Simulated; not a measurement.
# The potential across K/Os(0001)

A slab of K/Os(0001) between vacuum on both sides (r²SCAN, 7 × 7 k-points in the plane). The curve is the electrostatic potential energy of an electron, averaged over planes parallel to the surface; zero is the Fermi level.

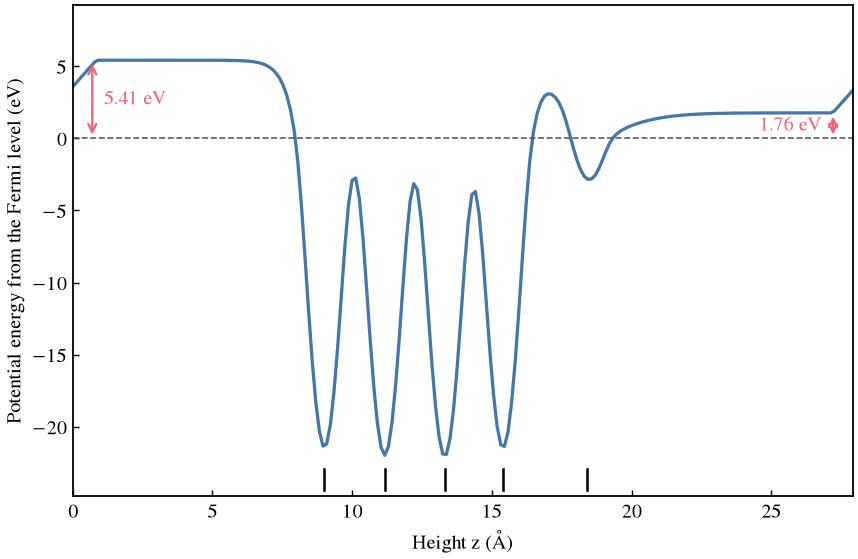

Away from the slab the potential is flat, and its height above the Fermi level is the work function: 1.76 eV on the upper face and 5.41 eV on the lower one. The difference of 3.65 eV is the step that the slab's dipole makes between its two sides. The kink at the cell's edge is the counter-step of the dipole correction. The ticks at the foot mark the five atomic layers, the adsorbate among them, 9.4 Å from the first to the last. There is one K atom to 26.0 Å² of surface. K sits on the upper face alone, on top of metal atoms; whether it would rather sit elsewhere isn't told here. The lower face is bare. Near the atoms the curve depends on how their cores are smoothed; only its flat parts count here. With so few layers the work function can still change by about a tenth of an eV as the slab grows.

Unless a measurement is named, the values are calculated.

The run (relaxation of atoms and DOS, r2SCAN, KOs16, 17 atoms, k-mesh 7×7×1, cutoff 500 eV) took 11 min on 4 threads of Arm Neoverse V1, shared host.
